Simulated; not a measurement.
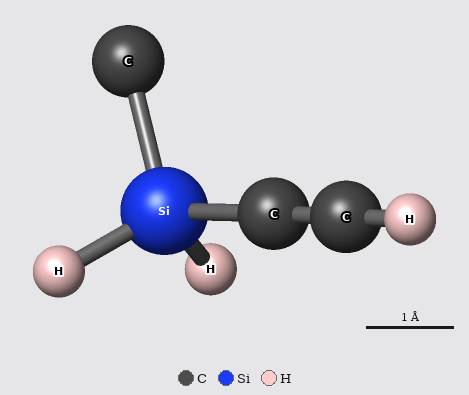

Figure 1. The structure as given in the input (ball-and-stick view, seen at a tilt). Bond lengths as drawn: C–C 1.21 Å, C–H 1.07 Å, C–Si 1.82 Å and H–Si 1.48 Å.

# Run report: C3H3Si, geometry relaxation

The run: geometry relaxation of C3H3Si, multiplicity 2. Method and program: B3LYP/def2-SVP, UKS.

## Input
```yaml
crystal:
  periodic: [false, false, false]
  atoms:
    - {symbol: C, position_ang: [1.245000, -0.318200, 0.775800]}
    - {symbol: Si, position_ang: [0.139500, -0.713800, -0.616400]}
    - {symbol: C, position_ang: [-1.252900, 0.459600, -0.648400]}
    - {symbol: C, position_ang: [-2.180600, 1.228700, -0.681700]}
    - {symbol: H, position_ang: [0.896100, -0.611400, -1.885800]}
    - {symbol: H, position_ang: [-0.384600, -2.089300, -0.450100]}
    - {symbol: H, position_ang: [-2.999800, 1.910300, -0.708600]}
basis:
  gaussian: {orbitals: def2-SVP}
magnetization: {spin_polarized: true, initial_magnetization: 1}
hamiltonian: {xc: {name: B3LYP}}
relax: {}
```

Command:
```bash
dft run job.yaml --threads 1 --pin off --max-ram 3480MiB --events-out events.jsonl --progress --plain --runs-dir runs
```

## Log
```
The last accepted step is kept in runs//last_step.txt (removed where the run ends without a failure and the disk answers)
Functional definition: B3LYP
  name "B3LYP"
  parameter a0 = 0.2
  parameter ax = 0.72
  parameter ac = 0.81
  exchange = (1 - a0 - ax)*slater_x + ax*b88_x + a0*exact_x
  correlation = (1 - ac)*vwn_rpa_c + ac*lyp_c
830 factors; integrals over basis functions are off by at most 4.1e-4 eV
mean field evaluation 1: about -11021.0497 eV, gradient 2.7e1 eV
mean field evaluation 2: about -11017.5483 eV, gradient 3.5e1 eV
mean field evaluation 4: about -11025.0979 eV, gradient 4.3e0 eV
mean field evaluation 8: about -11025.2065 eV, gradient 4.7e-1 eV
mean field evaluation 16: about -11025.2082 eV, gradient 6.2e-4 eV
mean field evaluation 32: about -11025.3333 eV, gradient 1.0e-5 eV
mean field evaluation 64: about -11025.3333 eV, gradient 2.8e-6 eV
mean field evaluation 96: about -11025.3052 eV, gradient 1.5e0 eV
mean field -11025.33332093 eV, -405.1735263049 hartree, gradient 1.4e-7 eV, S^2 1.244276; 10 other end points of the search recorded, 0 dependent functions left out
the calculation of the forces begins
reference -11025.33354313 eV, -405.1735344707 hartree; 18, 17 occupied and 57, 58 virtual orbitals, 830 factors
relax step   1: F+E_penalty+E_count = -11025.33332093 eV  Δ(F+E_penalty+E_count) = +0.000e0 eV  max|allowed force component| = 1.201e0 eV/Å  Δτ_max = 0.0000 Å  (482 SCF iters, accepted)
these checks for a lower state are left out or cut short: starts, cluster_reference, orbital_swaps, neighbouring_geometries, increment
830 factors; integrals over basis functions are off by at most 4.3e-4 eV
mean field evaluation 128: about -11025.4165 eV, gradient 1.3e-3 eV
mean field -11025.41680896 eV, -405.1765944333 hartree, gradient 1.8e-7 eV, S^2 1.199060; 1 other end points of the search recorded, 0 dependent functions left out
the calculation of the forces begins
reference -11025.41703339 eV, -405.1766026809 hartree; 18, 17 occupied and 57, 58 virtual orbitals, 830 factors
relax step   2: F+E_penalty+E_count = -11025.41680896 eV  Δ(F+E_penalty+E_count) = -8.349e-2 eV  max|allowed force component| = 5.414e-1 eV/Å  Δτ_max = 0.0919 Å  (181 SCF iters, accepted)
these checks for a lower state are left out or cut short: starts, cluster_reference, orbital_swaps, neighbouring_geometries, increment
830 factors; integrals over basis functions are off by at most 4.4e-4 eV
mean field -11025.43531502 eV, -405.1772745185 hartree, gradient 2.8e-7 eV, S^2 1.164280; 1 other end points of the search recorded, 0 dependent functions left out
the calculation of the forces begins
reference -11025.43554051 eV, -405.1772828050 hartree; 18, 17 occupied and 57, 58 virtual orbitals, 830 factors
relax step   3: F+E_penalty+E_count = -11025.43531502 eV  Δ(F+E_penalty+E_count) = -1.851e-2 eV  max|allowed force component| = 6.332e-2 eV/Å  Δτ_max = 0.0599 Å  (179 SCF iters, accepted)
these checks for a lower state are left out or cut short: starts, cluster_reference, orbital_swaps, neighbouring_geometries, increment
830 factors; integrals over basis functions are off by at most 4.4e-4 eV
mean field evaluation 160: about -11025.4361 eV, gradient 1.3e-2 eV
mean field -11025.43608150 eV, -405.1773026861 hartree, gradient 2.8e-7 eV, S^2 1.165954; 1 other end points of the search recorded, 0 dependent functions left out
the calculation of the forces begins
reference -11025.43630672 eV, -405.1773109627 hartree; 18, 17 occupied and 57, 58 virtual orbitals, 830 factors
relax step   4: F+E_penalty+E_count = -11025.43608150 eV  Δ(F+E_penalty+E_count) = -7.665e-4 eV  max|allowed force component| = 4.731e-2 eV/Å  Δτ_max = 0.0251 Å  (181 SCF iters, accepted)
these checks for a lower state are left out or cut short: starts, cluster_reference, orbital_swaps, neighbouring_geometries, increment
830 factors; integrals over basis functions are off by at most 4.4e-4 eV
mean field evaluation 192: about -11025.4364 eV, gradient 2.1e-5 eV
mean field -11025.43640391 eV, -405.1773145345 hartree, gradient 4.4e-6 eV, S^2 1.161458; 1 other end points of the search recorded, 0 dependent functions left out
the calculation of the forces begins
reference -11025.43662919 eV, -405.1773228135 hartree; 18, 17 occupied and 57, 58 virtual orbitals, 830 factors
relax step   5: F+E_penalty+E_count = -11025.43640391 eV  Δ(F+E_penalty+E_count) = -3.224e-4 eV  max|allowed force component| = 2.443e-2 eV/Å  Δτ_max = 0.0192 Å  (178 SCF iters, accepted)
these checks for a lower state are left out or cut short: starts, cluster_reference, orbital_swaps, neighbouring_geometries, increment
830 factors; integrals over basis functions are off by at most 4.3e-4 eV
mean field evaluation 224: about -11025.4352 eV, gradient 4.5e-4 eV
mean field -11025.43648460 eV, -405.1773174997 hartree, gradient 3.2e-6 eV, S^2 1.159233; 1 other end points of the search recorded, 0 dependent functions left out
the calculation of the forces begins
reference -11025.43670986 eV, -405.1773257779 hartree; 18, 17 occupied and 57, 58 virtual orbitals, 830 factors
relax step   6: F+E_penalty+E_count = -11025.43648460 eV  Δ(F+E_penalty+E_count) = -8.069e-5 eV  max|allowed force component| = 2.805e-2 eV/Å  Δτ_max = 0.0088 Å  (167 SCF iters, accepted)
these checks for a lower state are left out or cut short: starts, cluster_reference, orbital_swaps, neighbouring_geometries, increment
830 factors; integrals over basis functions are off by at most 4.3e-4 eV
mean field -11025.43657061 eV, -405.1773206606 hartree, gradient 8.1e-6 eV, S^2 1.160443; 1 other end points of the search recorded, 0 dependent functions left out
the calculation of the forces begins
reference -11025.43679583 eV, -405.1773289373 hartree; 18, 17 occupied and 57, 58 virtual orbitals, 830 factors
relax step   7: F+E_penalty+E_count = -11025.43657061 eV  Δ(F+E_penalty+E_count) = -8.601e-5 eV  max|allowed force component| = 1.872e-2 eV/Å  Δτ_max = 0.0044 Å  (119 SCF iters, accepted)
these checks for a lower state are left out or cut short: starts, cluster_reference, orbital_swaps, neighbouring_geometries, increment
830 factors; integrals over basis functions are off by at most 4.3e-4 eV
mean field evaluation 256: about -11025.4353 eV, gradient 1.7e-1 eV
mean field -11025.43660768 eV, -405.1773220229 hartree, gradient 1.0e-5 eV, S^2 1.160604; 1 other end points of the search recorded, 0 dependent functions left out
the calculation of the forces begins
reference -11025.43683289 eV, -405.1773302993 hartree; 18, 17 occupied and 57, 58 virtual orbitals, 830 factors
relax step   8: F+E_penalty+E_count = -11025.43660768 eV  Δ(F+E_penalty+E_count) = -3.707e-5 eV  max|allowed force component| = 1.098e-2 eV/Å  Δτ_max = 0.0019 Å  (153 SCF iters, accepted)
these checks for a lower state are left out or cut short: starts, cluster_reference, orbital_swaps, neighbouring_geometries, increment
830 factors; integrals over basis functions are off by at most 4.4e-4 eV
mean field -11025.43662957 eV, -405.1773228272 hartree, gradient 4.9e-6 eV, S^2 1.162008; 1 other end points of the search recorded, 0 dependent functions left out
the calculation of the forces begins
reference -11025.43685472 eV, -405.1773311013 hartree; 18, 17 occupied and 57, 58 virtual orbitals, 830 factors
relax step   9: F+E_penalty+E_count = -11025.43662957 eV  Δ(F+E_penalty+E_count) = -2.189e-5 eV  max|allowed force component| = 8.208e-3 eV/Å  Δτ_max = 0.0076 Å  (165 SCF iters, accepted)
these checks for a lower state are left out or cut short: starts, cluster_reference, orbital_swaps, neighbouring_geometries, increment
830 factors; integrals over basis functions are off by at most 4.4e-4 eV
mean field evaluation 288: about -11025.4367 eV, gradient 1.9e-3 eV
mean field -11025.43665095 eV, -405.1773236132 hartree, gradient 3.1e-7 eV, S^2 1.160971; 1 other end points of the search recorded, 0 dependent functions left out
the calculation of the forces begins
reference -11025.43687612 eV, -405.1773318878 hartree; 18, 17 occupied and 57, 58 virtual orbitals, 830 factors
relax step  10: F+E_penalty+E_count = -11025.43665095 eV  Δ(F+E_penalty+E_count) = -2.139e-5 eV  max|allowed force component| = 1.222e-3 eV/Å  Δτ_max = 0.0044 Å  (161 SCF iters, accepted)
830 factors; integrals over basis functions are off by at most 4.4e-4 eV
mean field evaluation 320: about -11025.3552 eV, gradient 6.5e-2 eV
```

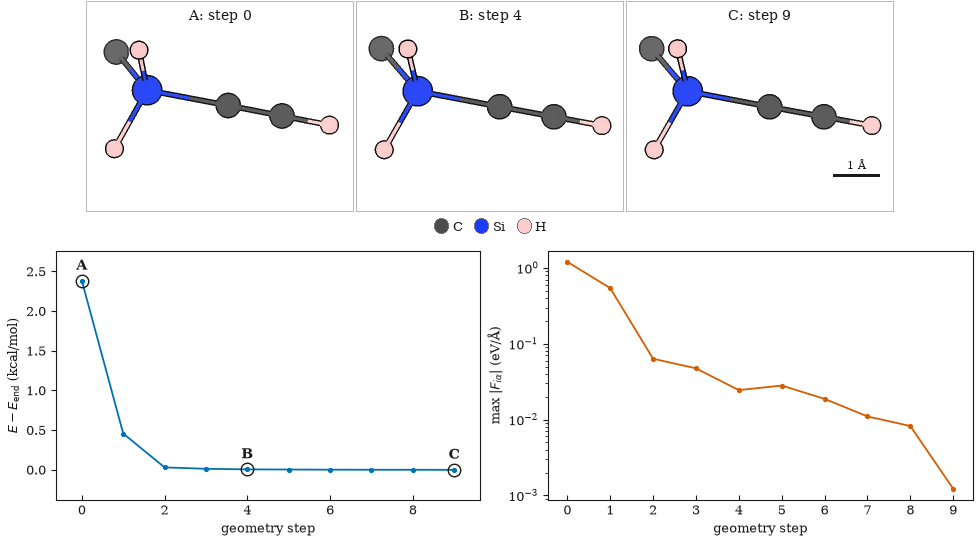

Figure 2. Frames of the relaxation (ball-and-stick view, seen at an oblique angle) above the curves, on which the letters mark them (the first geometry is step 0 here and step 1 in the log).

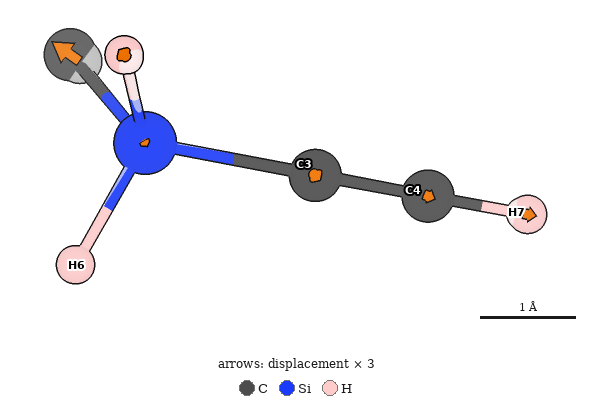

Figure 3. Start (faint) and end (solid) with the displacements as orange arrows, magnified 3 times (ball-and-stick view, seen at an oblique angle). The two geometries are laid on each other by the best rigid fit. The largest move after the best rigid fit is that of C1, 0.12 Å. Largest moves by element: C 0.12 Å, H 0.06 Å, Si 0.03 Å. Distances before and after: C1–Si2 1.821 → 1.911 Å, Si2–H5 1.481 → 1.496 Å, Si2–C3 1.821 → 1.834 Å, C3–C4 1.206 → 1.218 Å. Among the angles that change: C1–Si2–H5 109.3° → 103.3°, C1–Si2–C3 109.7° → 114.1°. Over 9 geometry steps the energy falls by 2.38 kcal/mol. The largest force component goes from 1.2 to 0.0012 eV/Å. (Atoms are counted from 1 in the order of the input.)

```
mean field -11025.43665095 eV, -405.1773236132 hartree, gradient 3.1e-7 eV, S^2 1.160971; 8 other end points of the search recorded, 0 dependent functions left out
the calculation of the forces begins
reference -11025.43687612 eV, -405.1773318878 hartree; 18, 17 occupied and 57, 58 virtual orbitals, 830 factors
Total energy: -11025.43687612 eV, -405.1773318878 hartree
Atom 0 at     1.365851    -0.348957     0.784937 Å, force     0.000211     0.000406     0.000103 eV/Å
Atom 1 at     0.113261    -0.716803    -0.610076 Å, force    -0.000975    -0.001222    -0.000184 eV/Å
Atom 2 at    -1.295243     0.456204    -0.678728 Å, force     0.000700     0.000113     0.000196 eV/Å
Atom 3 at    -2.221306     1.247023    -0.694380 Å, force    -0.000762     0.000135    -0.000976 eV/Å
Atom 4 at     0.939696    -0.607079    -1.852326 Å, force     0.000248     0.000218     0.000166 eV/Å
Atom 5 at    -0.400024    -2.109120    -0.453235 Å, force     0.000556    -0.000150     0.000004 eV/Å
Atom 6 at    -3.039535     1.944632    -0.711393 Å, force     0.000022     0.000500     0.000691 eV/Å
Dipole moment:    -0.310493     0.026345    -0.226628 e Å
```

## Trajectory as extended XYZ (Å, eV, eV/Å), 10 frames, from step=1 to step=10
```
7
Properties=species:S:1:pos:R:3:forces:R:3 step=1 energy=-11025.33332
C     1.2450   -0.3182    0.7758    1.1358   0.2166   1.2010
Si    0.1395   -0.7138   -0.6164   -0.9203  -0.1861  -0.9437
C    -1.2529    0.4596   -0.6484    0.6039  -0.6652  -0.1459
C    -2.1806    1.2287   -0.6817   -0.7284   0.6337   0.0058
H     0.8961   -0.6114   -1.8858    0.2172   0.0045  -0.1764
H    -0.3846   -2.0893   -0.4501   -0.0277  -0.2455   0.0599
H    -2.9998    1.9103   -0.7086   -0.2805   0.2421  -0.0008
7
Properties=species:S:1:pos:R:3:forces:R:3 step=2 energy=-11025.41681
C     1.3221   -0.3674    0.7847    0.5172   0.1007   0.5414
Si    0.1311   -0.7043   -0.6096   -0.4603  -0.1181  -0.4865
C    -1.2758    0.4680   -0.6578   -0.1497   0.0504  -0.0841
C    -2.2135    1.2451   -0.6934    0.1170  -0.0710   0.0323
H     0.9141   -0.6111   -1.8763    0.0582   0.0272  -0.0335
H    -0.3776   -2.0961   -0.4417   -0.0170  -0.0447   0.0318
H    -3.0378    1.9318   -0.7211   -0.0654   0.0556  -0.0013
7
Properties=species:S:1:pos:R:3:forces:R:3 step=3 energy=-11025.43532
C     1.3747   -0.3947    0.7937    0.0333   0.0331   0.0528
Si    0.1219   -0.7018   -0.6095   -0.0332  -0.0479  -0.0626
C    -1.2897    0.4681   -0.6678    0.0376  -0.0404  -0.0088
C    -2.2250    1.2465   -0.7019   -0.0503   0.0633   0.0221
H     0.9194   -0.5938   -1.8706   -0.0076  -0.0109   0.0153
H    -0.3886   -2.0948   -0.4305    0.0080   0.0166  -0.0150
H    -3.0501    1.9364   -0.7286    0.0123  -0.0139  -0.0038
7
Properties=species:S:1:pos:R:3:forces:R:3 step=4 energy=-11025.43608
C     1.3672   -0.3711    0.7900    0.0378   0.0137   0.0364
Si    0.1185   -0.7106   -0.6110   -0.0321   0.0031  -0.0272
C    -1.2902    0.4641   -0.6672    0.0260  -0.0473  -0.0323
C    -2.2224    1.2466   -0.6980   -0.0322   0.0440   0.0215
H     0.9280   -0.6002   -1.8646   -0.0083  -0.0061   0.0139
H    -0.3936   -2.1026   -0.4419   -0.0003   0.0018  -0.0103
H    -3.0448    1.9396   -0.7225    0.0092  -0.0092  -0.0020
7
Properties=species:S:1:pos:R:3:forces:R:3 step=5 energy=-11025.43640
C     1.3708   -0.3523    0.7875   -0.0105  -0.0078  -0.0174
Si    0.1147   -0.7160   -0.6074    0.0009   0.0130   0.0081
C    -1.2925    0.4597   -0.6686   -0.0123  -0.0065  -0.0244
C    -2.2218    1.2467   -0.6962    0.0150  -0.0014   0.0199
H     0.9326   -0.6065   -1.8550    0.0103   0.0090   0.0035
H    -0.3998   -2.1082   -0.4569   -0.0035  -0.0046   0.0133
H    -3.0414    1.9426   -0.7187    0.0002  -0.0017  -0.0029
7
Properties=species:S:1:pos:R:3:forces:R:3 step=6 energy=-11025.43649
C     1.3722   -0.3488    0.7818   -0.0157  -0.0069  -0.0151
Si    0.1116   -0.7184   -0.6076    0.0170   0.0189   0.0281
C    -1.2947    0.4584   -0.6700   -0.0114  -0.0076  -0.0254
C    -2.2225    1.2472   -0.6956    0.0180  -0.0067   0.0174
H     0.9389   -0.6060   -1.8488    0.0008   0.0052  -0.0073
H    -0.4019   -2.1108   -0.4579   -0.0074  -0.0030   0.0049
H    -3.0409    1.9443   -0.7170   -0.0013   0.0001  -0.0025
7
Properties=species:S:1:pos:R:3:forces:R:3 step=7 energy=-11025.43657
C     1.3713   -0.3518    0.7826   -0.0044  -0.0014  -0.0033
Si    0.1129   -0.7172   -0.6084    0.0038   0.0071   0.0139
C    -1.2942    0.4578   -0.6720   -0.0084  -0.0010  -0.0187
C    -2.2221    1.2463   -0.6960    0.0088   0.0006   0.0149
H     0.9384   -0.6039   -1.8509   -0.0008  -0.0027  -0.0023
H    -0.4029   -2.1087   -0.4542    0.0023  -0.0020  -0.0018
H    -3.0408    1.9433   -0.7163   -0.0013  -0.0006  -0.0027
7
Properties=species:S:1:pos:R:3:forces:R:3 step=8 energy=-11025.43661
C     1.3702   -0.3517    0.7832   -0.0028  -0.0008  -0.0021
Si    0.1131   -0.7169   -0.6088    0.0040   0.0066   0.0084
C    -1.2937    0.4583   -0.6738   -0.0073  -0.0009  -0.0110
C    -2.2217    1.2468   -0.6949    0.0054  -0.0015   0.0051
H     0.9389   -0.6050   -1.8514   -0.0012  -0.0019  -0.0004
H    -0.4028   -2.1083   -0.4539    0.0013  -0.0023  -0.0012
H    -3.0414    1.9427   -0.7157    0.0007   0.0008   0.0011
7
Properties=species:S:1:pos:R:3:forces:R:3 step=9 energy=-11025.43663
C     1.3643   -0.3508    0.7878    0.0023   0.0004  -0.0006
Si    0.1146   -0.7158   -0.6105   -0.0082  -0.0041  -0.0062
C    -1.2946    0.4563   -0.6792    0.0040  -0.0018   0.0035
C    -2.2208    1.2468   -0.6947   -0.0058   0.0045  -0.0008
H     0.9367   -0.6067   -1.8555    0.0057  -0.0004   0.0024
H    -0.3982   -2.1082   -0.4516    0.0028   0.0004   0.0016
H    -3.0392    1.9442   -0.7114   -0.0007   0.0010   0.0002
7
Properties=species:S:1:pos:R:3:forces:R:3 step=10 energy=-11025.43665
C     1.3659   -0.3490    0.7849    0.0002   0.0004   0.0001
Si    0.1133   -0.7168   -0.6101   -0.0010  -0.0012  -0.0002
C    -1.2952    0.4562   -0.6787    0.0007   0.0001   0.0002
C    -2.2213    1.2470   -0.6944   -0.0008   0.0001  -0.0010
H     0.9397   -0.6071   -1.8523    0.0002   0.0002   0.0002
H    -0.4000   -2.1091   -0.4532    0.0006  -0.0001   0.0000
H    -3.0395    1.9446   -0.7114    0.0000   0.0005   0.0007
```

## Summary

| quantity | value |
| --- | --- |
| outcome | converged |
| total energy | −405.177332 hartree |
| basis functions | 75 |
| largest force | 0.002 eV/Å |
| ⟨S²⟩ | 1.161 |
| SCF solution under orbital rotations | stable |
| dipole moment | 1.85 D |
| hardware | 1 thread of AMD EPYC (Zen 5), 64 GiB of memory available, shared host |
| wall time | 50 s |
| peak memory | 0.21 GiB |

## Notes

⟨S²⟩ is 1.16 against 0.75 for a pure state: the solution is spin-contaminated.
